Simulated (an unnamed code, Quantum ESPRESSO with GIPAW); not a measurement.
# What ¹⁷O NMR sees of each atom in amorphous B₄Si₁₁O₂₈

Amorphous boron-doped silica of composition B₄Si₁₁O₂₈, as a cell of 43 atoms that classical molecular dynamics quenched from the melt and PBE relaxed. Each point is one O atom, with its shielding from a GIPAW calculation (PBE, Quantum ESPRESSO), turned into a shift against liquid water by a line through measured crystals, and its coupling from the field gradient by the unnamed code.

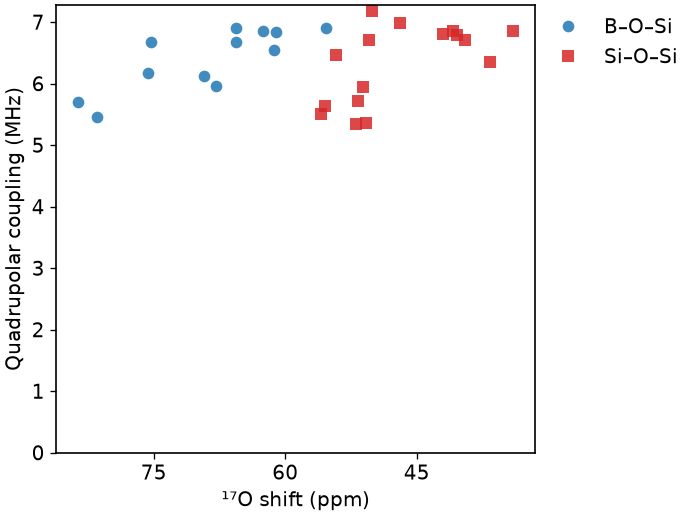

Oxygens in B–O–Si bridges average 68.7 ppm and oxygens in Si–O–Si bridges 47.0 ppm. They overlap on this axis, so a line's position alone doesn't always tell them apart. Computed so, ¹⁷O couplings come out about 10 to 20 % above those measured in silica. The cell is small and was quenched fast, so it shows how the kinds of atom differ, not how many of each a real glass holds.

Measured cost of this study's runs, whether or not they are used above (PBE, Si11B4O28, 43 atoms), on shared hosts:

| program | run | k-mesh | cutoff | hardware | wall time |
| --- | --- | --- | --- | --- | --- |
| unnamed code | cell relaxation | 2×2×2 | 420 eV | 5 threads of Intel Xeon at 2.30GHz | 90 s |
| unnamed code | SCF and fields at the nuclei | 2×2×2 | 420 eV | 5 threads of Intel Xeon at 2.30GHz | 20 s |

Each time is that of one step. Some steps read the files of earlier runs, which need not all be listed here.

[This study's Quantum ESPRESSO runs used a patched development version (8.0dev).]
